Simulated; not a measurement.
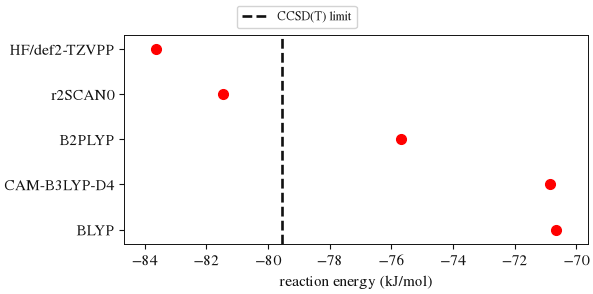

Electronic reaction energy of CH₆AlNS ([CH3][Al]([NH2])[SH]) + HBr (Br) → CH₄AlBrS ([CH3][Al]([SH])[Br]) + NH₃ (N) (SMILES in brackets) at several levels (functionals in def2-TZVPP unless a basis is named), isolated molecules at PBE0-D4 triple-zeta geometries, minima by their frequencies, no zero-point or thermal terms. The line is frozen-core CCSD(T) at the basis limit (MP2 extrapolated from triple and quadruple zeta, plus CCSD(T) less MP2 in a smaller set). B2PLYP holds a correlation term that converges slowly with the basis, so part of the distance to the limit is basis error. No dispersion term is added to r2SCAN0, B2PLYP and BLYP.

**What range do the values span, the line included?**

From −83.6 kJ/mol (HF/def2-TZVPP) to −70.7 kJ/mol (BLYP).

**What do zero-point energy and temperature add?**

Zero-point change 10.9 kJ/mol; at 298.15 K and 1 bar the CCSD(T) limit plus thermal terms gives an enthalpy of reaction of −68.8 and a free energy of −70.0 kJ/mol (harmonic PBE0-D4 modes, ideal gas).

Caveats: no scalar relativity up to krypton; outer-core shells are correlated without core-valence functions, which makes the correlated values less sure.
